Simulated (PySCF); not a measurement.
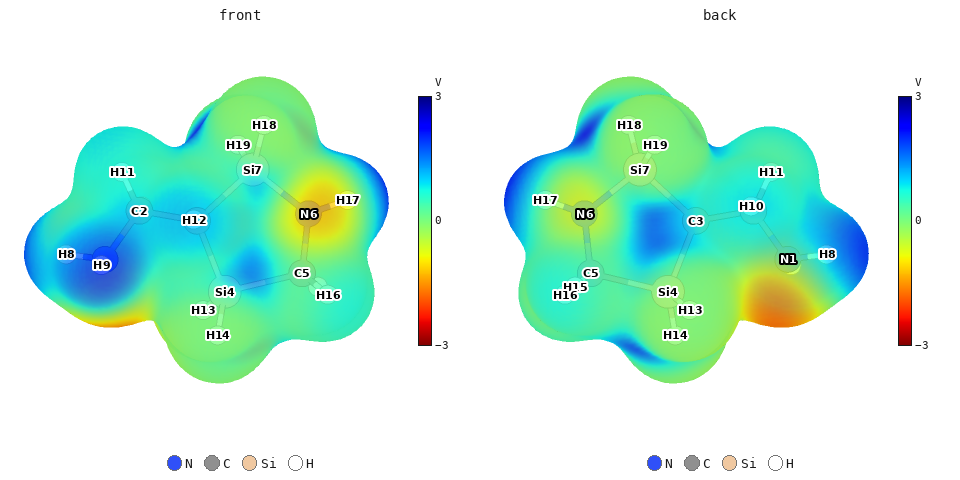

Figure. C$_{3}$H$_{12}$N$_{2}$Si$_{2}$ (SMILES NC[C@H]1[SiH2]CN[SiH2]1). The molecular electrostatic potential painted on the density surface at 0.004 e/bohr³, seen from the front and from behind; red is negative and blue positive.

Geometry: GFN2-xTB.

Level of theory: PySCF, CAM-B3LYP/def2-SVPD, SCF density, gas phase.

| atom | x (Å) | y (Å) | z (Å) |
| --- | --- | --- | --- |
| N | 2.5277 | -0.3392 | -0.8832 |
| C | 1.7823 | -0.5126 | 0.3554 |
| C | 0.5345 | 0.3492 | 0.2991 |
| Si | -0.3942 | 0.1104 | -1.3442 |
| C | -2.1968 | 0.2849 | -0.7044 |
| N | -2.1687 | 0.3712 | 0.7439 |
| Si | -0.7625 | 0.0120 | 1.6479 |
| H | 3.3663 | -0.9108 | -0.8885 |
| H | 2.8125 | 0.6296 | -0.9813 |
| H | 1.5066 | -1.5690 | 0.4158 |
| H | 2.3753 | -0.2723 | 1.2564 |
| H | 0.8504 | 1.3933 | 0.3754 |
| H | -0.2098 | -1.2297 | -1.9041 |
| H | -0.1117 | 1.1354 | -2.3551 |
| H | -2.8047 | -0.5683 | -1.0275 |
| H | -2.6857 | 1.1784 | -1.1076 |
| H | -3.0817 | 0.3899 | 1.1690 |
| H | -0.7115 | 0.9312 | 2.7896 |
| H | -0.6381 | -1.3744 | 2.1360 |

**Describe the electrostatic potential map.**

The most negative region (about −1.8 V) lies over N1, the most positive (about +2.0 V) over Si7, H8, H9 and H17. N1 is a likely acceptor of a hydrogen bond.

Run time: the TDDFT CAM-B3LYP/def2-SVPD run behind this (19 atoms in its input) took 88 s on one thread of Arm Neoverse V1, with a peak memory of 1.1 GiB. The host was shared, so the time is rough.
